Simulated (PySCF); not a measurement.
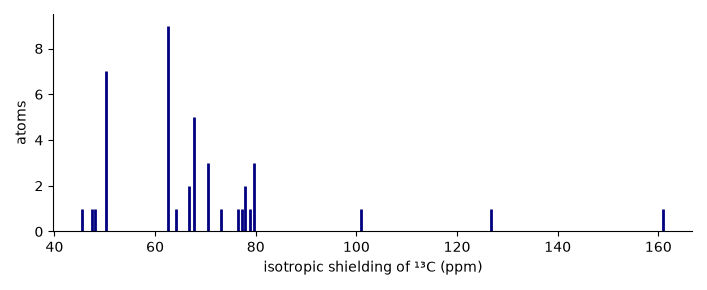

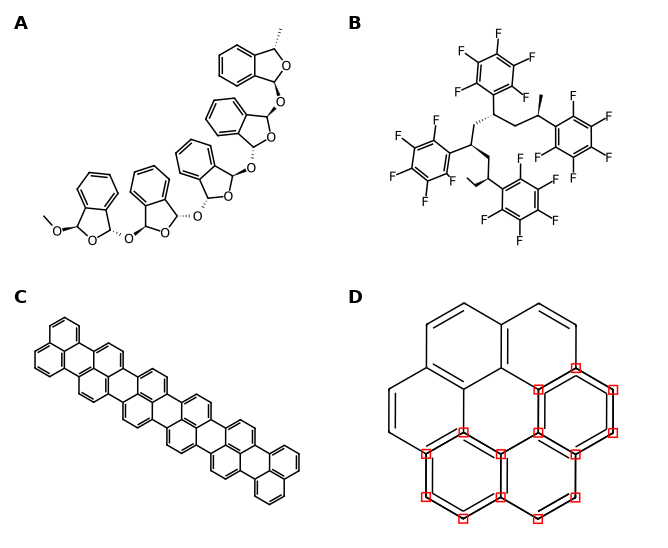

The sticks are computed shieldings of one of the molecules, for one fixed geometry (GFN2-xTB) without averaging over rotations. Low shielding means a high chemical shift. Method: GIAO KT3/pcSseg-1 NMR shielding, non-relativistic, gas phase (PySCF 2.14.0).

Match the spectrum to a structure.

A, `CO[C@@H]1O[C@@H](O[C@@H]2O[C@@H](O[C@H]3O[C@H](O[C@H]4O[C@H](O[C@@H]5O[C@@H](C)c6ccccc65)c5ccccc54)c4ccccc43)c3ccccc32)c2ccccc21`. Its 42 C atoms give lines at 45.5, 47.4, 48.0, 50.3 (7 atoms), 62.6 (9 atoms), 64.1, 66.8 (2 atoms), 67.8 (5 atoms), 70.6 (3 atoms), 73.2, 76.4, 77.3, 77.9 (2 atoms), 78.9, 79.6 (3 atoms), 100.8, 126.7, 161.0 ppm.

Cost: 4 timed runs behind this (KT3/pcSseg-1 NMR shielding; inputs of 60 to 88 atoms) took 56 s to 2.7 min of wall time each, on 2 to 4 threads of various AMD EPYC and Arm Neoverse processors. The hosts were shared with other jobs.
